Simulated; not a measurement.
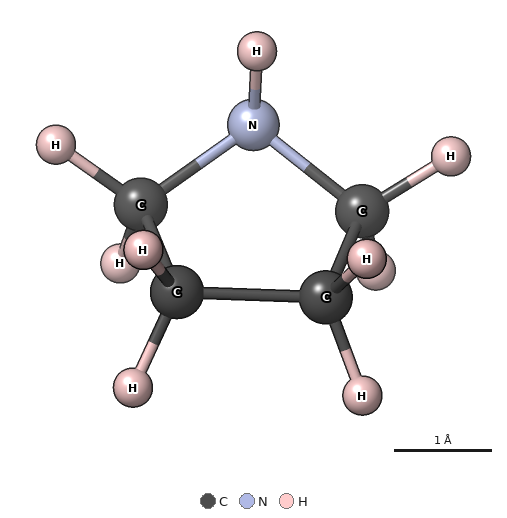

The structure as given in the input (ball-and-stick view, seen at a tilt). Bond lengths as drawn: C–C 1.54 Å, C–H 1.09 to 1.10 Å, C–N 1.46 Å and H–N 1.01 Å.

Single-point calculation, with input and output: C$_{4}$H$_{9}$N (charge +1)

System: C$_{4}$H$_{9}$N, charge +1, multiplicity 2.
Method: B3LYP/6-31G*, UKS.

The geometry is that of the parent species in another charge or spin state. The geometry comes from this level: PBE0-D4/def2-TZVP.

## Input file
```yaml
crystal:
  periodic: [false, false, false]
  atoms:
    - {symbol: C, position_ang: [-0.896720, 0.727540, 0.235160]}
    - {symbol: C, position_ang: [0.029810, -0.068610, 1.175890]}
    - {symbol: C, position_ang: [1.076120, -0.691140, 0.233730]}
    - {symbol: "N", position_ang: [0.474090, -0.744320, -1.092030]}
    - {symbol: C, position_ang: [-0.310240, 0.481420, -1.167640]}
    - {symbol: H, position_ang: [-1.921630, 0.353890, 0.294310]}
    - {symbol: H, position_ang: [-0.929530, 1.790570, 0.482560]}
    - {symbol: H, position_ang: [-0.528270, -0.849790, 1.697480]}
    - {symbol: H, position_ang: [0.490260, 0.560170, 1.940710]}
    - {symbol: H, position_ang: [1.962090, -0.048770, 0.180180]}
    - {symbol: H, position_ang: [1.411330, -1.681070, 0.547920]}
    - {symbol: H, position_ang: [-0.153090, -1.540170, -1.137100]}
    - {symbol: H, position_ang: [0.363570, 1.300810, -1.441270]}
    - {symbol: H, position_ang: [-1.067800, 0.409480, -1.949900]}
basis:
  gaussian:
    orbitals: "6-31G*"
magnetization:
  spin_polarized: true
  initial_magnetization: 1
accuracy: high
total_charge: 1
hamiltonian:
  xc: {name: B3LYP}
output:
  orbitals: {seedname: orbitals}
```

Run as:
```bash
dft run in.yaml --threads 1 --pin off --max-ram 3480MiB --events-out events.jsonl --progress --plain --runs-dir runs
```

## Log
```
Functional definition: B3LYP
  name "B3LYP"
  parameter a0 = 0.2
  parameter ax = 0.72
  parameter ac = 0.81
  exchange = (1 - a0 - ax)*slater_x + ax*b88_x + a0*exact_x
  correlation = (1 - ac)*vwn_rpa_c + ac*lyp_c
2347 factors; integrals over basis functions are off by at most 3.2e-9 eV
mean field evaluation 1: about -5764.4902 eV, gradient 4.8e1 eV
mean field evaluation 2: about -5759.6600 eV, gradient 5.8e1 eV
mean field evaluation 4: about -5775.7504 eV, gradient 3.1e0 eV
mean field evaluation 8: about -5776.0001 eV, gradient 9.0e-2 eV
mean field evaluation 16: about -5776.0002 eV, gradient 1.0e-4 eV
mean field -5776.00016210 eV, -212.2640908436 hartree, gradient 9.6e-8 eV, S^2 0.753360; 0 other end points of the search recorded, 0 dependent functions left out
reference -5776.00019569 eV, -212.2640920782 hartree; 20, 19 occupied and 73, 74 virtual orbitals, 2347 factors
Total energy: -5776.00019569 eV, -212.2640920782 hartree
```

## Key numbers

```json
{"quantity": "outcome", "value": "converged"}
{"quantity": "total energy", "value": "−212.264092 hartree"}
{"quantity": "basis functions", "value": "93"}
{"quantity": "⟨S²⟩", "value": "0.753"}
{"quantity": "SCF solution under orbital rotations", "value": "stable"}
{"quantity": "HOMO (either spin)", "value": "−14.19 eV"}
{"quantity": "LUMO (either spin)", "value": "−11.23 eV"}
{"quantity": "hardware", "value": "1 thread of Arm Neoverse V1, 24 GiB of memory available, shared host"}
{"quantity": "wall time", "value": "19 s"}
{"quantity": "peak memory", "value": "0.48 GiB"}
```
